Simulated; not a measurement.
```csv
atom,x (Å),y (Å),z (Å)
Co,0.1787,0.0078,0.1491
I,-1.3802,0.0681,2.2582
I,1.9766,-0.0427,-1.7603
N,0.0562,1.8616,0.0159
C,-1.1566,2.4445,-0.1753
C,-1.3210,3.8162,-0.3332
C,-0.2052,4.6612,-0.2703
C,1.0417,4.0671,-0.0486
C,1.1359,2.6844,0.0813
H,-2.0087,1.7624,-0.1877
H,-2.3272,4.2129,-0.4961
H,-0.3061,5.7447,-0.3855
H,1.9534,4.6676,0.0212
H,2.0980,2.1903,0.2266
N,0.1224,-1.8537,0.1322
C,-0.2518,-2.5067,-0.9996
C,-0.3654,-3.8906,-1.0729
C,-0.0609,-4.6728,0.0490
C,0.3487,-4.0056,1.2082
C,0.4219,-2.6155,1.2170
H,-0.4514,-1.8711,-1.8642
H,-0.6846,-4.3459,-2.0148
H,-0.1361,-5.7640,0.0178
H,0.6109,-4.5541,2.1175
H,0.7108,-2.0662,2.1145
```

Geometry: r2SCAN-D4/def2-SVP; core potentials replace the inner electrons of I.

Computed with RKS PBE0-D4/def2-TZVP.

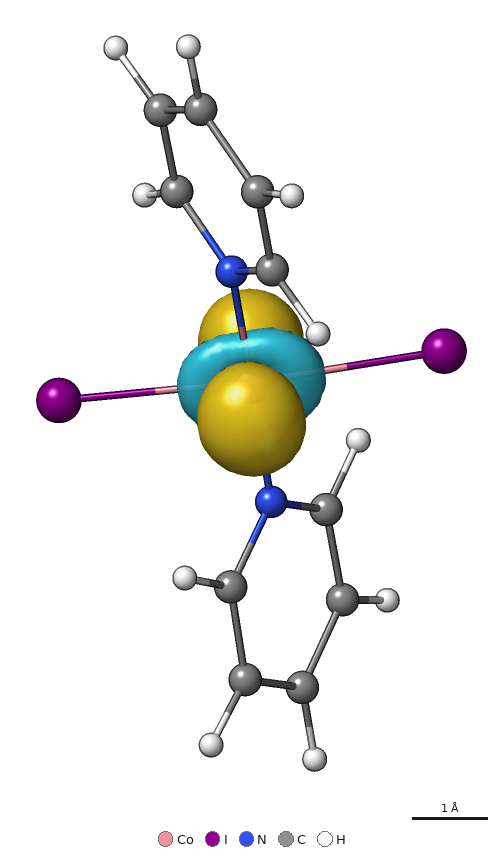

C10H10CoI2N2 (CoI2(py)2) (charge −1). The HOMO at ±0.15 Å⁻³ᐟ² (yellow and cyan are the two phases), seen at an oblique angle.

Q: Where does this orbital lie, and at what energy?

A: Its weight (Hirshfeld) is mainly on Co1 (about 85 %). Its energy is −0.72 eV.

The PBE0-D4/def2-TZVP single point behind this (25 atoms in its input) needed 13 s of wall time on one NVIDIA H100 GPU, with 2 threads of AMD EPYC 7R13. The host and GPU were shared with other jobs. The program was a development build.
